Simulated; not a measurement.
# GaBi seen along its three axes

GaBi in the hexagonal space group P6₃/mmc; a = 4.182 Å and c = 6.833 Å. This is the relaxed structure, by PBEsol.

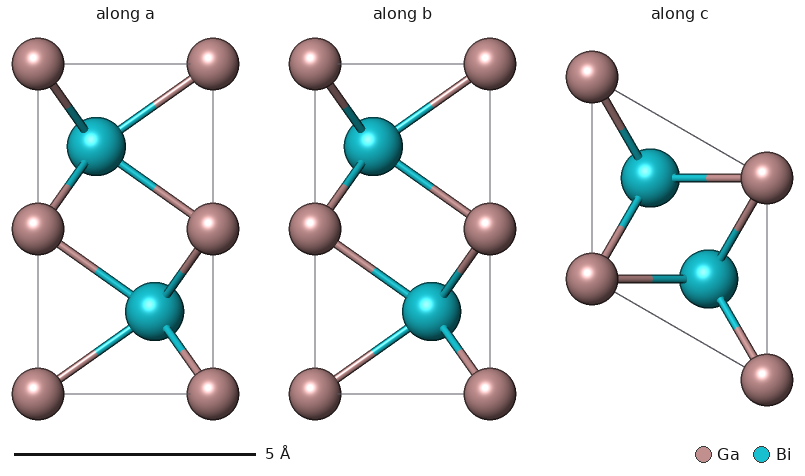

Down c the outline of the cell is a rhombus with angles of 60° and 120°, 4.18 Å on a side. The other two views show the cell's height c = 6.83 Å.

Atoms that lie behind one another merge in such a view: the 14 balls drawn show at 8 places down a, 8 places down b and 6 places down c.

The structure was constructed for the calculation and doesn't come from an experiment.

The run (cell relaxation, PBEsol, GaBi, 4 atoms, k-mesh 12×12×6, cutoff 420 eV) took 39 s on 4 threads of Arm Neoverse N1, shared host.
